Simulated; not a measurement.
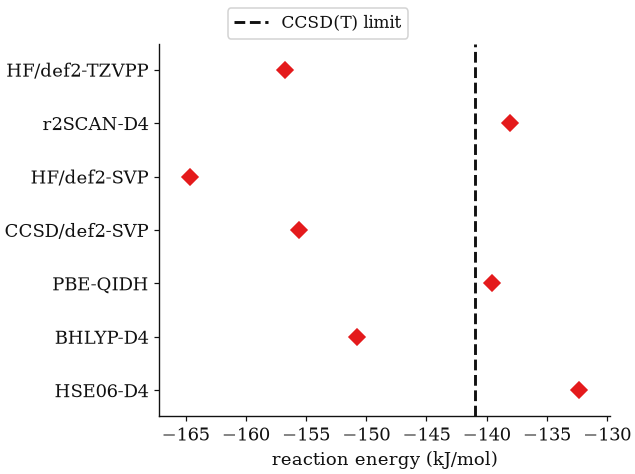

Electronic reaction energy of CH₆BFOSi (B[SiH2]C(O)F) + CH₅BO₂ (BC(O)O) → CH₆B₂O₂ (BOC(B)O) + CH₅FOSi (OC(F)[SiH3]) (SMILES in brackets) at several levels (functionals in def2-TZVPP unless a basis is named), isolated molecules at PBE0-D4 triple-zeta geometries, minima by their frequencies, no zero-point or thermal terms. The line is frozen-core CCSD(T) at the basis limit (MP2 extrapolated from triple and quadruple zeta, plus CCSD(T) less MP2 in a smaller set). PBE-QIDH holds a correlation term that converges slowly with the basis, so part of the distance to the limit is basis error. No dispersion term is added to PBE-QIDH. The distance of HF/def2-SVP and CCSD/def2-SVP to the limit includes basis error.

Q: Which level comes closest to the line (CCSD(T) limit), and which misses most?

A: Closest PBE-QIDH (−139.5 kJ/mol), against −141.0 kJ/mol; farthest HF/def2-SVP (−164.6 kJ/mol).

Q: Give the values.

A:
| level | kJ/mol | less CCSD(T) limit |
| --- | --- | --- |
| HF/def2-TZVPP | −156.7 | −15.8 |
| r2SCAN-D4 | −138.1 | 2.9 |
| HF/def2-SVP | −164.6 | −23.6 |
| CCSD/def2-SVP | −155.6 | −14.6 |
| PBE-QIDH | −139.5 | 1.4 |
| BHLYP-D4 | −150.8 | −9.8 |
| HSE06-D4 | −132.3 | 8.7 |
| CCSD(T) limit | −141.0 | 0.0 |

Known limits of this run: one conformer of each flexible molecule.
